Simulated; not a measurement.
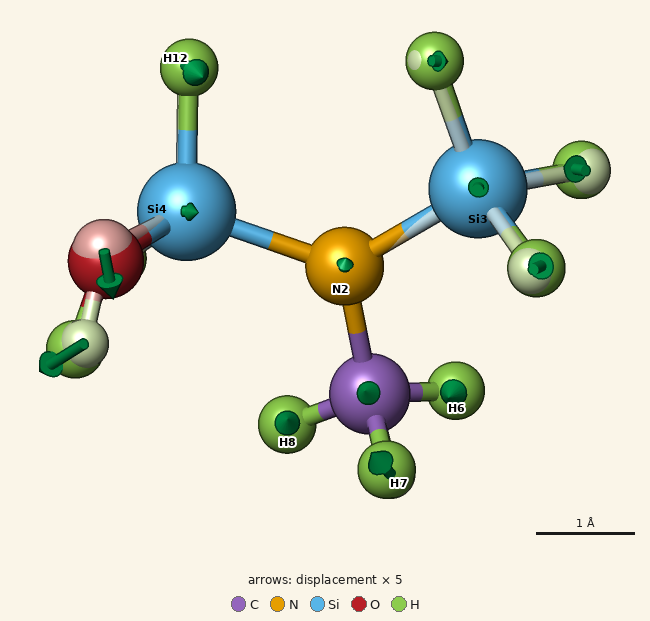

A relaxation of CH$_{9}$NOSi$_{2}$. The starting structure is drawn faded, the final one solid; green arrows show the displacements, magnified 5 times. The two geometries are superimposed by the best rigid fit.

Style: ball-and-stick. Shown at a tilt.

The start comes from PBE-D4/def2-SVP.

These are results of an electronic-structure code, RKS PBE0-D4/def2-TZVP, not measurements.

Input file:
```yaml
crystal:
  periodic: [false, false, false]
  atoms:
    - {symbol: C, position_ang: [-1.441902, -0.051834, 0.725673]}
    - {symbol: N, position_ang: [-0.242158, -0.143147, -0.113967]}
    - {symbol: Si, position_ang: [0.408435, -1.759233, -0.385959]}
    - {symbol: Si, position_ang: [0.592030, 1.310598, -0.629211]}
    - {symbol: O, position_ang: [1.830546, 1.851373, 0.375905]}
    - {symbol: H, position_ang: [-2.227401, -0.765101, 0.388867]}
    - {symbol: H, position_ang: [-1.239314, -0.269230, 1.800530]}
    - {symbol: H, position_ang: [-1.884204, 0.965412, 0.669021]}
    - {symbol: H, position_ang: [1.582082, -1.638722, -1.313467]}
    - {symbol: H, position_ang: [0.850521, -2.418191, 0.898654]}
    - {symbol: H, position_ang: [-0.654248, -2.641473, -0.992773]}
    - {symbol: H, position_ang: [1.291906, 1.032034, -1.919338]}
    - {symbol: H, position_ang: [-0.486437, 2.359300, -0.742637]}
    - {symbol: H, position_ang: [1.546243, 2.182214, 1.246203]}
basis:
  gaussian: {orbitals: def2-TZVP}
hamiltonian: {xc: pbe0, dispersion: d4}
relax: {f_tol: 0.005, max_steps: 150}
```

Launched with:
```bash
dft run in.yaml --threads 4 --pin off --events-out ev --progress --plain --max-ram 10444MiB
```

What did the optimiser do to the structure, and how much energy did it gain?

Over 17 geometry steps the energy falls by 2.10 kcal/mol. The largest force component goes from 1 to 0.0021 eV/Å. H14 moves most after the best rigid fit: 0.18 Å. Largest moves by element: H 0.18 Å, O 0.12 Å, C 0.06 Å, Si 0.05 Å, N 0.03 Å. Some distances before and after: Si4–O5 1.684 → 1.648 Å, N2–Si4 1.753 → 1.719 Å, N2–Si3 1.763 → 1.730 Å, Si3–H10 1.510 → 1.491 Å. Bond angles that change, for instance: Si4–O5–H14 115.3° → 118.3°.

Timing: the PBE0-D4/def2-TZVP relaxation behind this (14 atoms in its input) took 78 s of wall time on 4 threads of Arm Neoverse V1. The host was shared, and the program was a development build.
